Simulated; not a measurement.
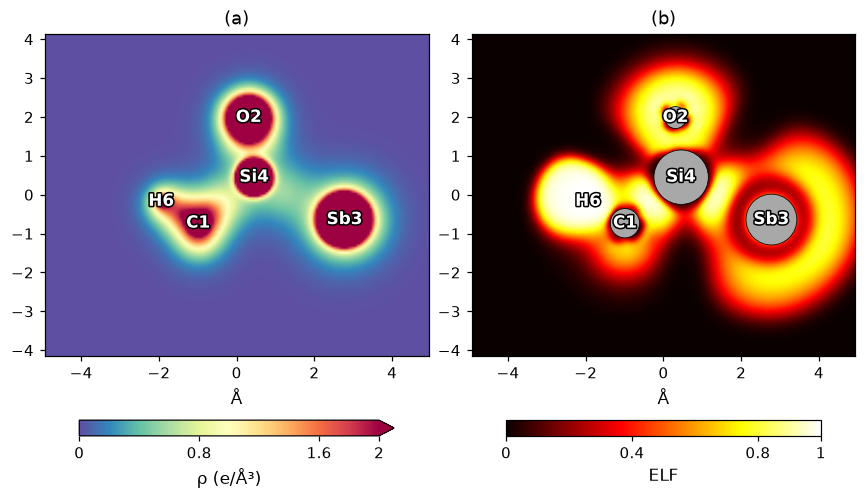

CH3OSbSi (triplet). (a) electron density; (b) ELF on the plane of atoms Si4, C1 and H6. Grey discs cover the atomic cores in the ELF map.

Geometry: PBE0-D3(BJ)/def2-SVP; core potentials replace the inner electrons of Sb.

All numbers below come from an electronic-structure code, isolated molecule in a Gaussian basis; Kohn-Sham density functional theory, functional PBE0.

The calculation's input:

```
crystal:
  periodic: [false, false, false]
  atoms:
    - {symbol: C, position_ang: [1.184628, -1.388419, -1.455855]}
    - {symbol: O, position_ang: [1.388285, -0.359450, 1.370488]}
    - {symbol: Sb, position_ang: [-1.990063, -1.324447, 0.576710]}
    - {symbol: Si, position_ang: [0.522627, -0.933453, 0.231966]}
    - {symbol: H, position_ang: [0.665149, -0.808734, -2.235970]}
    - {symbol: H, position_ang: [2.264570, -1.185268, -1.504912]}
    - {symbol: H, position_ang: [1.001319, -2.455805, -1.659904]}
basis:
  gaussian:
    orbitals: def2-TZVPD
hamiltonian:
  xc: pbe0
magnetization:
  spin_polarized: true
  initial_magnetization: 2
output:
  forces: true
  orbitals: {seedname: orbitals}
```

Run with:

```sh
dft run input.yaml --threads 1 --pin off --max-ram 2610MiB --events-out events.jsonl --progress --plain --runs-dir runs
```

Question: Describe what can be read from this map.

Answer: The plane passes through C, O, Sb, Si and H nuclei.
Si–O (1.54 Å): the density is about 1.5 e/Å³ at the midpoint; the ELF peaks at about 0.80 between the atoms: a polar covalent bond.
C–Si (1.87 Å): ρ is about 0.97 e/Å³ halfway; the ELF peaks at about 0.95 between the atoms, as expected for a shared electron pair.
Si–Sb (2.57 Å): ρ at the midpoint is about 0.53 e/Å³; the ELF peaks at about 0.95 between the atoms (localised, covalent bonding).
C–H (1.10 Å): the density is about 1.9 e/Å³ at the midpoint; the ELF climbs to about 1 towards the hydrogen, as it does in any bond to H (an ordinary covalent bond to hydrogen).
The ELF also peaks beside Sb3 and O2, away from the bonds: non-bonding electrons, paired or unpaired.

The run behind this (7 atoms in its input) took 21 s (wall time) on one thread of Arm Neoverse V1. The host was shared, and the program was a development build.
